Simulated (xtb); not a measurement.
# ZnBH2F: geometry relaxation (part 1 of 3)

- system: ZnBH2F
- method: GFN1-xTB, ALPB solvent acetonitrile (xtb 6.7.1)

The geometry comes from this level: GFN2-xTB.

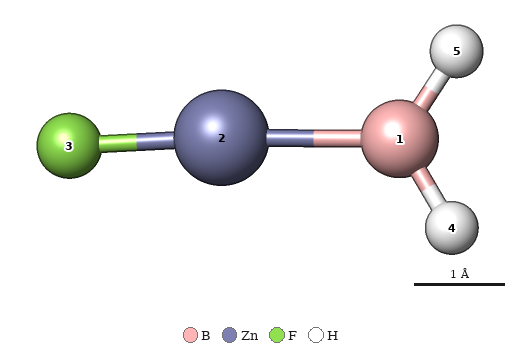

The structure as given in the input (ball-and-stick view, seen at a tilt; atoms are numbered from 1 in the order of the input). Sticks mark near contacts.

Input file (geom.xyz):
```
5

B     -0.62737000     0.47572000    -0.44652000
Zn     0.79890000    -0.54393000     0.55202000
F      1.96245000    -1.50030000     1.39890000
H     -1.46809000    -0.07014000    -1.03972000
H     -0.66589000     1.63866000    -0.46468000
```

Run on 1 thread of Intel Xeon @ 2.50GHz (Skylake/Cascade Lake), 160 GiB of memory available, shared host.

Command:
```bash
xtb geom.xyz --ohess tight --gfn1 -u 0 --alpb acetonitrile -P 1 > geom.out
```

Log:
```
* xtb version 6.7.1
   ID    Z sym.   atoms
    1    5 B      1
    2   30 Zn     2
    3    9 F      3
    4    1 H      4, 5

           -------------------------------------------------
          |                Calculation Setup                |
           -------------------------------------------------

          program call               : xtb geom.xyz --ohess tight --gfn1 -u 0 --alpb acetonitrile -P 1
          coordinate file            : geom.xyz
          omp threads                :                     1

########################################################################
[WARNING] Please study the warnings concerning your input carefully
-1- prog_main_parseArguments: The use of '--gfn1' is discouraged, please use '--gfn 1' next time
########################################################################

           -------------------------------------------------
          |                 G F N 1 - x T B                 |
           -------------------------------------------------

      * Hamiltonian:
        H0-scaling (s, p, d)           1.850000    2.250000    2.000000
        zeta-weighting                 0.000000
      * Dispersion:
        s8                             2.400000
        a1                             0.630000
        a2                             5.000000
        s9                             0.000000
      * Repulsion:
        kExp                           1.500000
        rExp                           1.000000
      * Coulomb:
        alpha                          2.000000
        third order                    atomic
        anisotropic                    false
      * Halogen bond correction:
        rad-scale                      1.300000
        damping                        0.440000

      * Solvation model:               ALPB
        Solvent                        acetonitrile
        Parameter file                 internal GFN1-xTB/ALPB
        Dielectric constant                3.7500E+01
        Reference state                gsolv [1 M gas/solution]
        Free energy shift                  6.2816E-03 Eh       3.9417E+00 kcal/mol
        Temperature                        2.9815E+02 K
        Density                            7.8600E-01 kg/L
        Solvent mass                       4.1050E+01 g/mol
        Interaction kernel             P16
        Born radius scaling (c1)           1.7240E+00
        Born radii integrator          GBOBC
        Born offset                        0.0000E+00 a0       0.0000E+00 AA
        H-bond correction              true
        Ion screening                  false
        Surface tension                    1.0000E-05 Eh       1.5569E+01 dyn/cm
        Grid points                               230 per atom

          ...................................................
          :                      SETUP                      :
          :.................................................:
          :  # basis functions                  16          :
          :  # atomic orbitals                  16          :
          :  # shells                           10          :
          :  # electrons                        14          :
          :  # halogen bonds                     0          :
          :  max. iterations                   250          :
          :  Hamiltonian                  GFN1-xTB          :
          :  restarted?                      false          :
          :  GBSA solvation                   true          :
          :  PC potential                    false          :
          :  electronic temp.          300.0000000     K    :
          :  accuracy                    1.0000000          :
          :  -> integral cutoff          0.2500000E+02      :
          :  -> integral neglect         0.1000000E-07      :
          :  -> SCF convergence          0.1000000E-05 Eh   :
          :  -> wf. convergence          0.2000000E-04 e    :
          :  Broyden damping             0.4000000          :
          :  net charge                          0          :
          :  unpaired electrons                  0          :
          ...................................................

 iter      E             dE          RMSdq      gap      omega  full diag
   1     -8.4022356 -0.840224E+01  0.687E+00    3.39       0.0  T
   2     -8.4246708 -0.224352E-01  0.416E+00    2.87       1.0  T
   3     -8.4239914  0.679390E-03  0.145E+00    2.03       1.0  T
   4     -8.4252658 -0.127446E-02  0.946E-01    2.77       1.0  T
   5     -8.4285055 -0.323971E-02  0.191E-01    2.42       1.0  T
   6     -8.4286121 -0.106593E-03  0.318E-02    2.47       1.4  T
   7     -8.4286148 -0.261618E-05  0.471E-03    2.48       9.5  T
   8     -8.4286148 -0.776156E-09  0.466E-03    2.48       9.6  T
   9     -8.4286148 -0.584069E-07  0.475E-04    2.48      94.2  T
  10     -8.4286148 -0.635270E-09  0.963E-06    2.48    4642.4  T
  11     -8.4286148 -0.230926E-12  0.161E-06    2.48   27845.4  T

   *** convergence criteria satisfied after 11 iterations ***

         #    Occupation            Energy/Eh            Energy/eV
      -------------------------------------------------------------
         1        2.0000           -0.7289276             -19.8351
         2        2.0000           -0.5784612             -15.7407
         3        2.0000           -0.4851234             -13.2009
         4        2.0000           -0.4790731             -13.0362
         5        2.0000           -0.4515644             -12.2877
         6        2.0000           -0.4508366             -12.2679
         7        2.0000           -0.4224009             -11.4941 (HOMO)
         8                         -0.3311468              -9.0110 (LUMO)
         9                         -0.2077576              -5.6534
        10                         -0.1600663              -4.3556
        11                         -0.1185250              -3.2252
        12                         -0.0963604              -2.6221
       ...                                ...                  ...
        16                          0.4247133              11.5570
      -------------------------------------------------------------
                  HL-Gap            0.0912541 Eh            2.4832 eV
             Fermi-level           -0.3767738 Eh          -10.2525 eV

 SCC (total)                   0 d,  0 h,  0 min,  0.003 sec
 SCC setup                      ...        0 min,  0.000 sec (  6.223%)
 Dispersion                     ...        0 min,  0.000 sec (  0.761%)
 classical contributions        ...        0 min,  0.000 sec (  0.218%)
 integral evaluation            ...        0 min,  0.001 sec ( 18.013%)
 iterations                     ...        0 min,  0.001 sec ( 38.364%)
 molecular gradient             ...        0 min,  0.001 sec ( 33.536%)
 printout                       ...        0 min,  0.000 sec (  2.537%)

         :::::::::::::::::::::::::::::::::::::::::::::::::::::
         ::                     SUMMARY                     ::
         :::::::::::::::::::::::::::::::::::::::::::::::::::::
         :: total energy              -8.389293843478 Eh    ::
         :: total w/o Gsasa/hb        -8.385285426253 Eh    ::
         :: gradient norm              0.017919184173 Eh/a0 ::
         :: HOMO-LUMO gap              2.483150737189 eV    ::
         ::.................................................::
         :: SCC energy                -8.428614814657 Eh    ::
         :: -> electrostatic           0.079828581997 Eh    ::
         :: -> Gsolv                  -0.021277627810 Eh    ::
         ::    -> Gelec               -0.017269210585 Eh    ::
         ::    -> Gsasa               -0.010223355399 Eh    ::
         ::    -> Ghb                 -0.000066634841 Eh    ::
         ::    -> Gshift               0.006281573015 Eh    ::
         :: repulsion energy           0.040141219398 Eh    ::
         :: dispersion energy         -0.000820248219 Eh    ::
         :: halogen bond corr.         0.000000000000 Eh    ::
         :: add. restraining           0.000000000000 Eh    ::
         :: total charge               0.000000000000 e     ::
         :::::::::::::::::::::::::::::::::::::::::::::::::::::

      -----------------------------------------------------------
     |                   =====================                   |
     |                        A N C O P T                        |
     |                   =====================                   |
     |               Approximate Normal Coordinate               |
     |                Rational Function Optimizer                |
      -----------------------------------------------------------
      -----------------------------------------------------------
     |                   =====================                   |
     |                        A N C O P T                        |
     |                   =====================                   |
     |               Approximate Normal Coordinate               |
     |                Rational Function Optimizer                |
      -----------------------------------------------------------

          ...................................................
          :                      SETUP                      :
          :.................................................:
          :   optimization level             tight          :
          :   max. optcycles                   200          :
          :   ANC micro-cycles                  20          :
          :   degrees of freedom                 9          :
          :.................................................:
          :   RF solver                   davidson          :
          :   write xtbopt.log                true          :
          :   linear?                        false          :
          :   energy convergence         0.1000000E-05 Eh   :
          :   grad. convergence          0.8000000E-03 Eh/α :
          :   maxmium RF displ.          1.0000000          :
          :   Hlow (freq-cutoff)         0.1000000E-01      :
          :   Hmax (freq-cutoff)         5.0000000          :
          :   S6 in model hess.         20.0000000          :
          ...................................................

generating ANC from exact Hessian ...
Using Lindh-Hessian (1995)
 Shifting diagonal of input Hessian by    1.0558358439501326E-002
 Lowest  eigenvalues of input Hessian
    0.010000    0.010021    0.000000    0.000000    0.000000    0.000000
    0.000000    0.000000    0.023384    0.056306    0.066068    0.184744
    0.648516    0.850987    1.163743
 Highest eigenvalues
    0.056306    0.066068    0.184744    0.648516    0.850987    1.163743

........................................................................
.............................. CYCLE    1 ..............................
........................................................................

 iter      E             dE          RMSdq      gap      omega  full diag
   1     -8.4286148 -0.842861E+01  0.263E-07    2.48       0.0  T
   2     -8.4286148 -0.532907E-14  0.406E-08    2.48  100000.0  T
   3     -8.4286148  0.532907E-14  0.157E-08    2.48  100000.0  T
     SCC iter.                  ...        0 min,  0.000 sec
     gradient                   ...        0 min,  0.001 sec
 * total energy  :    -8.3892938 Eh     change       -0.1421085E-13 Eh
   gradient norm :     0.0179188 Eh/α   predicted     0.0000000E+00 (-100.00%)
   displ. norm   :     0.0753062 α      lambda       -0.1145257E-02
   maximum displ.:     0.0688893 α      in ANC's #6, #5, #7, ...

........................................................................
.............................. CYCLE    2 ..............................
........................................................................

 iter      E             dE          RMSdq      gap      omega  full diag
   1     -8.4246089 -0.842461E+01  0.691E-02    2.49       0.0  T
   2     -8.4246104 -0.150337E-05  0.364E-02    2.49       1.2  T
   3     -8.4246104 -0.257136E-07  0.105E-02    2.49       4.3  T
   4     -8.4246104 -0.397648E-08  0.898E-04    2.49      49.8  T
   5     -8.4246104 -0.111957E-08  0.481E-05    2.49     930.1  T
   6     -8.4246104 -0.631672E-11  0.660E-07    2.49   67735.9  T
     SCC iter.                  ...        0 min,  0.000 sec
     gradient                   ...        0 min,  0.001 sec
 * total energy  :    -8.3900479 Eh     change       -0.7540706E-03 Eh
   gradient norm :     0.0072180 Eh/α   predicted    -0.5758750E-03 ( -23.63%)
   displ. norm   :     0.0465616 α      lambda       -0.2351936E-03
   maximum displ.:     0.0367130 α      in ANC's #6, #5, #9, ...
```

Timing: the xtb run behind this (5 atoms in its input) took 0.13 s on one thread of Intel Xeon Platinum 8259CL (Skylake/Cascade Lake). The machine was shared with other jobs, which can slow a run.
